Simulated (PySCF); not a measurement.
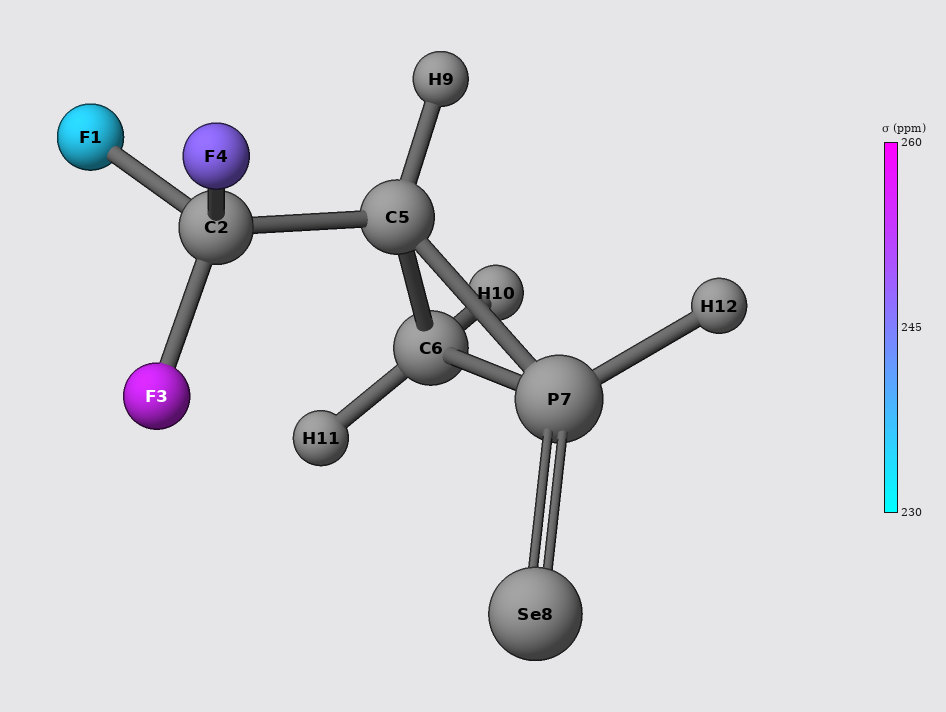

Atoms are coloured by their isotropic NMR shieldings (F only, the others grey). Geometry: an end point of a reaction path computed with GFN2-xTB. Properties computed with GIAO PBE0/pcSseg-1 NMR shielding, non-relativistic, gas phase (PySCF 2.14.0).

Give the isotropic NMR shieldings of the F atoms atom by atom.

| atom | σ (ppm) |
| --- | --- |
| F1 | 235.0 |
| F3 | 255.1 |
| F4 | 247.1 |

Timing: the PBE0/pcSseg-1 NMR shielding run behind this (12 atoms in its input) needed 45 s of wall time on one thread of Arm Neoverse N1, with a peak memory of 0.93 GiB. The host was shared with other jobs.
